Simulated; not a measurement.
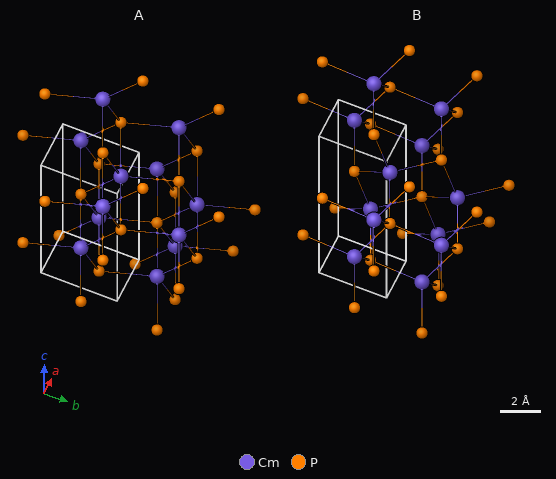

Two geometries of crystalline CmP (built on the wurtzite type) (coarse preliminary run), drawn at one scale. One is the start of a relaxation, the other its converged end. A ball-and-stick model of the cell of the calculation, repeated 2 × 2 × 1 with one cell outlined, seen from a free direction.

The calculation used DFT PBE, scalar-relativistic, plane waves, PAW. Settings: plane-wave cutoff 420 eV; k-point mesh 6 × 6 × 4; occupations gaussian; smearing width 0.05 eV; collinear spin; cell relaxed at fixed volume; force threshold 0.04 eV/Å; at most 40 steps.

Which one is relaxed?

Structure A is the relaxed one. The largest moves relative to the cell, 0.37 Å, are those of Cm and P atoms. By element the largest moves are Cm 0.37 Å, P 0.37 Å. The drawn cell changes at constant volume: a = b 4.627 → 5.214 Å (+12.7 %), c 7.578 → 5.969 Å (−21.2 %). Near-neighbour distances that change, for instance: Cm–P 4.738 → 2.985 Å, Cm–P 2.835 → 3.010 Å, Cm–P 2.840 → 2.984 Å. New bonds form: Cm–P (4.74 → 2.99 Å). Bond angles that change, for instance: P–Cm–P 109.6° → 90.0°, Cm–P–Cm 109.6° → 90.0°, Cm–P–Cm 109.4° → 120.0°. The space group (tolerance 0.01 Å) goes from P6_3mc (No. 186) to P6_3/mmc (No. 194). The energy falls by 0.446 eV per cell of the calculation in 7 accepted moves (11 points after the start). The largest force component goes from 0.15 to 0.0006 eV/Å. Pressure: −3.56 GPa at the start and −7.31 GPa at the end. The line search rejected the trial steps at points 6, 7 of the run. At 2 points the geometry stayed and the basis and grid were re-selected for the new cell (energy shift of 30.7 meV per cell of the calculation at most each time). The run may lie on a higher electronic state than the lowest, so the end point isn't shown to be the ground-state structure. The run took roughly 7 core-minutes on a shared host.
